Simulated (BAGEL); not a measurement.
# CH4FGaO (SMILES FC[O][GaH2]) at RI-MP2/def2-SVP (density fitting with qzvpp-jkfit)

What is the energy change on altering one bond length of CH4FGaO at RI-MP2/def2-SVP (density fitting with qzvpp-jkfit)? 

The results are computed with BAGEL 1.2.2.

12 further runs of the same task are left out: 11 that didn't finish, 1 set aside as unsound or not needed.

**1. The structure to begin with**

The species is CH4FGaO (8 atoms), meant as a singlet with charge 0. SMILES: `FC[O][GaH2]`. Geometry: a GFN2-xTB relaxation, a rough one for these elements and not checked as a minimum. This is one conformer, not always the lowest.

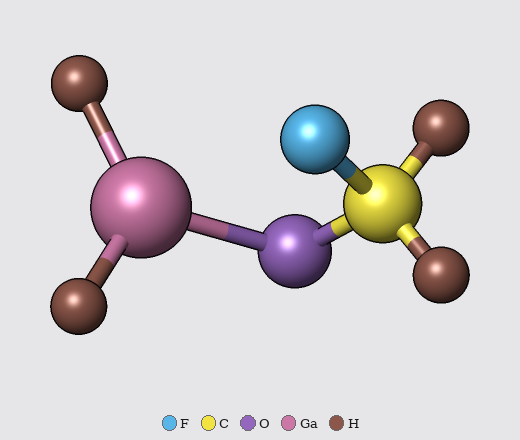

The structure, seen from a chosen angle (fluorine blue, carbon yellow, oxygen purple, gallium pink, hydrogen brown).

**2. A single-point energy at RI-MP2/def2-SVP (density fitting with qzvpp-jkfit)**

Contents of calc.json:

```json
{ "bagel": [

{
  "title": "molecule",
  "basis": "svp",
  "df_basis": "qzvpp-jkfit",
  "angstrom": true,
  "geometry": [
    { "atom": "F", "xyz": [       0.181860,       1.131370,      -0.596210 ] },
    { "atom": "C", "xyz": [      -1.063910,       0.408130,      -0.267680 ] },
    { "atom": "O", "xyz": [      -0.713550,      -0.717690,       0.348940 ] },
    { "atom": "Ga", "xyz": [       1.125270,      -0.689270,       0.419870 ] },
    { "atom": "H", "xyz": [      -1.619370,       1.118890,       0.357150 ] },
    { "atom": "H", "xyz": [      -1.547110,       0.265590,      -1.242110 ] },
    { "atom": "H", "xyz": [       1.760790,      -0.108770,       1.700100 ] },
    { "atom": "H", "xyz": [       1.876030,      -1.408260,      -0.720050 ] }
  ]
},

{
  "title": "hf",
  "charge": 0
},

{
  "title": "mp2",
  "charge": 0,
  "ncore": 12
}

]}
```

Started as:

```sh
BAGEL_NUM_THREADS=1 BAGEL calc.json > calc.out
```

What it wrote:

```text
* using 1 threads per process

  ===============================================================
  ===============================================================

  *** Geometry ***

  { "atom" : "F", "xyz" : [      0.343666,      2.137979,     -1.126674 ] },
  { "atom" : "C", "xyz" : [     -2.010499,      0.771254,     -0.505842 ] },
  { "atom" : "O", "xyz" : [     -1.348414,     -1.356238,      0.659401 ] },
  { "atom" : "Ga", "xyz" : [      2.126452,     -1.302532,      0.793439 ] },
  { "atom" : "H", "xyz" : [     -3.060166,      2.114396,      0.674916 ] },
  { "atom" : "H", "xyz" : [     -2.923614,      0.501892,     -2.347248 ] },
  { "atom" : "H", "xyz" : [      3.327411,     -0.205546,      3.212723 ] },
  { "atom" : "H", "xyz" : [      3.545183,     -2.661226,     -1.360697 ] },

  Number of auxiliary basis functions:      567

  Since a DF basis is specified, we compute 2- and 3-index integrals:
    o Being stored without compression. Storage requirement is 0.040 GB

  Number of basis functions:       94
  Number of electrons      :       58

    * METHOD: MOLECULE                             0.30

  *** RHF ***

  === Nuclear Repulsion ===
   284.5153128620

      * DIIS with orbital gradients will be used.

  === RHF iteration (svp) ===
      0      -2137.14331310          0.01613844           0.10
      1      -2137.26745404          0.01083608           0.10
      2      -2137.33349070          0.00109682           0.09
      3      -2137.33469899          0.00030574           0.09
      4      -2137.33476797          0.00009732           0.10
      5      -2137.33477740          0.00002663           0.10
      6      -2137.33477840          0.00001175           0.10
      7      -2137.33477857          0.00000231           0.09
      8      -2137.33477858          0.00000103           0.09
      9      -2137.33477858          0.00000038           0.10
     10      -2137.33477858          0.00000012           0.10
     11      -2137.33477858          0.00000006           0.10
     12      -2137.33477858          0.00000001           0.09
     13      -2137.33477858          0.00000001           0.10
    * SCF iteration converged.

    * Permanent dipole moment:
           (    0.245016,    -0.067689,     0.048499) a.u.

    * METHOD: HF                                   1.58

  *** RHF ***

  === Nuclear Repulsion ===
   284.5153128620

      * DIIS with orbital gradients will be used.

  === RHF iteration (svp) ===
      0      -2137.33477858          0.00000000           0.09
    * SCF iteration converged.

    * Permanent dipole moment:
           (    0.245016,    -0.067689,     0.048500) a.u.

  === DF-MP2 calculation ===

    * freezing 12 orbitals
    * 3-index integral transformation done
    * assembly done

      MP2 correlation energy:   -0.7220241325      0.06

      MP2 total energy:       -2138.0568027131

    * METHOD: MP2                                  0.27

  ===============================================================
```

Wall time 2.3 s (1 thread of Arm Neoverse V2, shared host); peak memory 0.16 GiB.

**3. The distorted shape, same level**

Contents of calc.json:

```json
{ "bagel": [

{
  "title": "molecule",
  "basis": "svp",
  "df_basis": "qzvpp-jkfit",
  "angstrom": true,
  "geometry": [
    { "atom": "F", "xyz": [    0.086524,    1.044287,   -0.788262 ] },
    { "atom": "C", "xyz": [   -1.159246,    0.321047,   -0.459732 ] },
    { "atom": "O", "xyz": [   -0.808886,   -0.804773,    0.156888 ] },
    { "atom": "Ga", "xyz": [    1.029934,   -0.776353,    0.227818 ] },
    { "atom": "H", "xyz": [   -1.714706,    1.031807,    0.165098 ] },
    { "atom": "H", "xyz": [   -1.642446,    0.178507,   -1.434162 ] },
    { "atom": "H", "xyz": [    1.760790,   -0.108770,    1.700100 ] },
    { "atom": "H", "xyz": [    1.780694,   -1.495343,   -0.912102 ] }
  ]
},
{
  "title": "hf"
},
{
  "title": "mp2",
  "ncore": 12
}

]}
```

Started as:

```sh
BAGEL_NUM_THREADS=1 BAGEL calc.json > calc.out
```

What it wrote:

```text
* using 1 threads per process

  ===============================================================
  ===============================================================

  *** Geometry ***

  { "atom" : "F", "xyz" : [      0.163507,      1.973416,     -1.489599 ] },
  { "atom" : "C", "xyz" : [     -2.190657,      0.606691,     -0.868768 ] },
  { "atom" : "O", "xyz" : [     -1.528573,     -1.520801,      0.296475 ] },
  { "atom" : "Ga", "xyz" : [      1.946293,     -1.467095,      0.430514 ] },
  { "atom" : "H", "xyz" : [     -3.240325,      1.949833,      0.311990 ] },
  { "atom" : "H", "xyz" : [     -3.103773,      0.337329,     -2.710173 ] },
  { "atom" : "H", "xyz" : [      3.327411,     -0.205546,      3.212723 ] },
  { "atom" : "H", "xyz" : [      3.365024,     -2.825789,     -1.723623 ] },

  Number of auxiliary basis functions:      567

  Since a DF basis is specified, we compute 2- and 3-index integrals:
    o Being stored without compression. Storage requirement is 0.040 GB

  Number of basis functions:       94
  Number of electrons      :       58

    * METHOD: MOLECULE                             0.30

  *** RHF ***

  === Nuclear Repulsion ===
   282.8900706266

      * DIIS with orbital gradients will be used.

  === RHF iteration (svp) ===
      0      -2137.13316790          0.01610672           0.10
      1      -2137.25730445          0.01084780           0.09
      2      -2137.32370519          0.00110329           0.10
      3      -2137.32497435          0.00031149           0.09
      4      -2137.32504760          0.00010016           0.09
      5      -2137.32505769          0.00002662           0.10
      6      -2137.32505871          0.00001162           0.10
      7      -2137.32505888          0.00000240           0.10
      8      -2137.32505889          0.00000106           0.10
      9      -2137.32505889          0.00000040           0.10
     10      -2137.32505889          0.00000013           0.10
     11      -2137.32505889          0.00000006           0.10
     12      -2137.32505889          0.00000002           0.10
     13      -2137.32505889          0.00000001           0.10
    * SCF iteration converged.

    * Permanent dipole moment:
           (    0.331640,    -0.004777,     0.227102) a.u.

    * METHOD: HF                                   1.60

  *** RHF ***

  === Nuclear Repulsion ===
   282.8900706266

      * DIIS with orbital gradients will be used.

  === RHF iteration (svp) ===
      0      -2137.32505889          0.00000000           0.10
    * SCF iteration converged.

    * Permanent dipole moment:
           (    0.331640,    -0.004777,     0.227102) a.u.

  === DF-MP2 calculation ===

    * freezing 12 orbitals
    * 3-index integral transformation done
    * assembly done

      MP2 correlation energy:   -0.7210803874      0.06

      MP2 total energy:       -2138.0461392766

    * METHOD: MP2                                  0.28

  ===============================================================
```

Wall time 2.3 s (1 thread of Arm Neoverse V2, shared host); peak memory 0.16 GiB.

**4. What came out**

Level: RI-MP2/def2-SVP (density fitting with qzvpp-jkfit), 12 core orbitals frozen.

```
                                                          quantity           value
                                         first shape: total energy  -2138.05680 Eh
         first shape: correlation energy (12 core orbitals frozen)      -722.0 mEh
                                     distorted shape: total energy  -2138.04614 Eh
     distorted shape: correlation energy (12 core orbitals frozen)      -721.1 mEh
energy change with the Ga4–H7 bond stretched from 1.543 to 1.774 Å        0.290 eV
```

In words: With the Ga4–H7 bond stretched from 1.543 to 1.774 Å the energy rises by 0.29 eV (6.7 kcal/mol). The first shape isn't relaxed at this level, so the change isn't measured from a minimum.
